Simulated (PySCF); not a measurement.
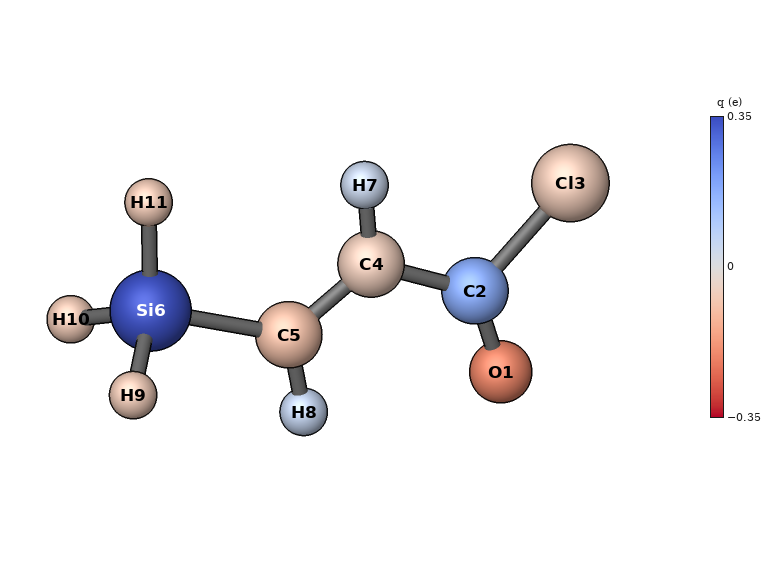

Atoms are coloured by their Hirshfeld charges. The geometry was computed by an optimisation with GFN2-xTB. No frequency run is at hand to confirm it as a minimum. Properties computed with PBE0/pcSseg-1, gas phase (PySCF 2.14.0).

Question: Which atom carries the highest charge (most positive or least negative)?

Answer: Si6 (0.34 e).

Question: And the lowest?

Answer: O1 (−0.20 e).

Give the Hirshfeld charges atom by atom.

| atom | value (e) |
| --- | --- |
| O1 | −0.20 |
| C2 | 0.17 |
| Cl3 | −0.07 |
| C4 | −0.06 |
| C5 | −0.09 |
| Si6 | 0.34 |
| H7 | 0.05 |
| H8 | 0.05 |
| H9 | −0.07 |
| H10 | −0.07 |
| H11 | −0.07 |

The geometry is semi-empirical. Around Si such bond lengths and angles can be off by a tenth of an ångström or more and by several degrees, and values that hang on the shape move with them.

The PBE0/pcSseg-1 NMR shielding run behind this (11 atoms in its input) took 43 s of wall time on one thread (processor not recorded).
